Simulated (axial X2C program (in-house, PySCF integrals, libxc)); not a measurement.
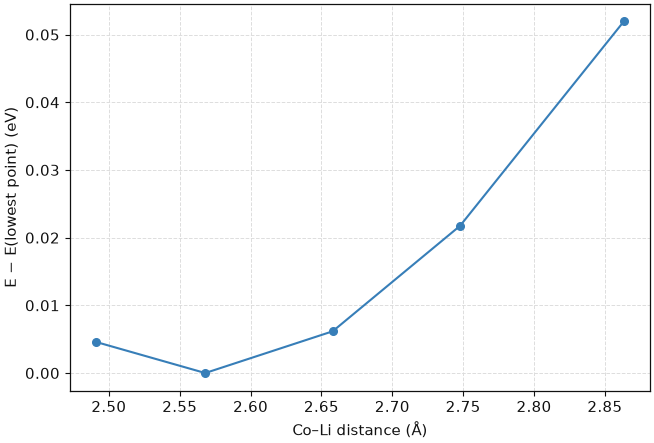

Energy at 5 bond lengths, for one set of occupations held fixed; the line joins the points. The lowest point is at 2.57 Å; the points are too few or too rough near it for spectroscopic constants. The lowest point lies 1.12 eV below Co⁻ + Li.

# Relativistic diatomic calculation, with input and output: CoLi⁻

- system: CoLi⁻, single determinant with Ω = 7/2.
- method: PBE0, two-component X2C with atomic mean-field Coulomb and Gaunt terms, Co dyall-acv3z, Li dyall-av3z (cores contracted) (axial X2C program (in-house, PySCF integrals, libxc))

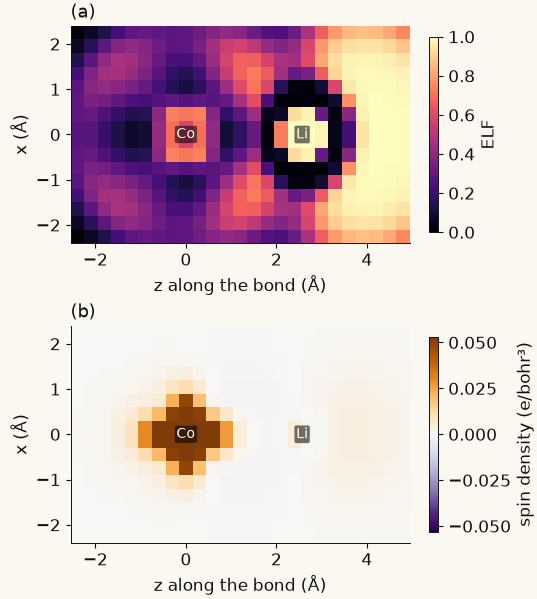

(a) electron localisation function; (b) spin density, in a plane that holds the axis, at 2.57 Å, on points 0.3 Å apart (one half computed, the other mirrored); the structure near the nuclei is finer than these points.

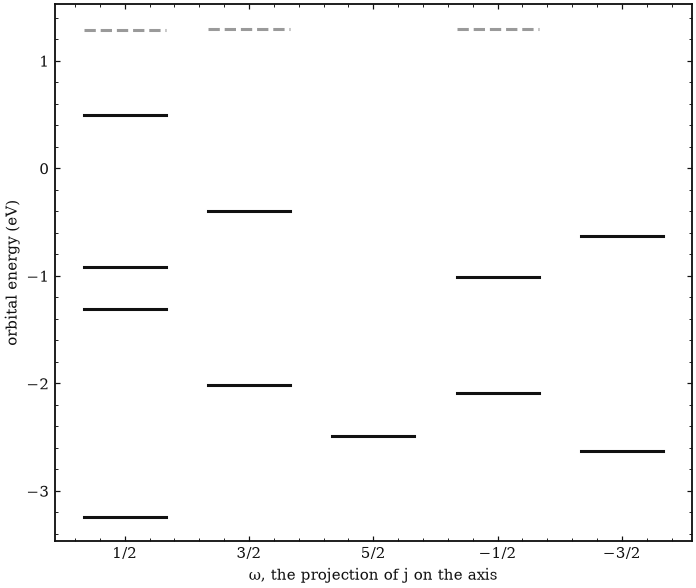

Orbital energies near the frontier at 2.57 Å, filled (solid) and empty (dashed). The highest filled spinor (1/2; 43 % Li p, 31 % Li s) lies at 0.49 eV, the lowest empty one (1/2; 93 % Li p, 4 % Li s) at 1.29 eV. A filled level above zero is held only by the finite basis .

Input and output of the run follow.

The input:
```
{"zs": [27, 3], "q": -1, "bas": ["dyall-acv3z", "dyall-av3z"], "levels": ["PBE0", "HF", "PBE"], "cc": true, "r0": 2.44, "thr": -2.0, "nmax": 90, "npts": 10, "nst": 2, "ntry": 6}
```

The line is the task of a batch: nuclear charges, charge, bases, the levels to run, a first guess of the distance and further settings. This report covers PBE0 with spin-orbit coupling. The log is that of the reference distance 2.568 Å, started from orbitals converged before.

The run was one of a batch that the task file lists, launched with:
```bash
python <driver script> task.json out
```

The program's output:
```
two-component X2C + atomic mean field  PBE0
basis functions 175  fitting functions 853  grid points 5082
iter        total energy     max residual
   1      -1400.198931767     1.27e-05
   2      -1400.198931764     3.44e-05
   3      -1400.198931773     5.60e-06
   4      -1400.198931774     3.68e-06
converged
one-electron -1978.50962307  Coulomb 623.74129350  exact exchange -15.10300211  xc functional -46.62315365  nuclear repulsion 16.69133726  atomic mean-field constant -0.39578371
```

The points of the curve:

```
R (Å)   E (hartree)  dipole (D; origin at the first atom, positive when the second is positive)  highest filled (eV)  lowest empty (eV)
2.491  −1400.198763                                                                      −11.88                 0.51               1.28
2.568  −1400.198932                                                                      −11.57                 0.49               1.29
2.658  −1400.198705                                                                      −11.24                 0.47               1.29
2.748  −1400.198132                                                                      −10.96                 0.44               1.30
2.863  −1400.197023                                                                      −10.64                 0.40               1.31
```

Results in brief:

| quantity | value |
| --- | --- |
| outcome | converged; a filled level lies above zero |
| hardware | 1 thread of Arm Neoverse N1, 98 GiB of memory available, shared host |
| wall time | 5.2 s |

Remarks:

The highest filled level (PBE0, up to 0.51 eV) lies above zero. That is common for anions, where the functional's self-interaction leaves the outer electrons unbound; only the finite basis holds them, so such levels depend on it. Caveats: 5 of the 10 points asked for were kept.
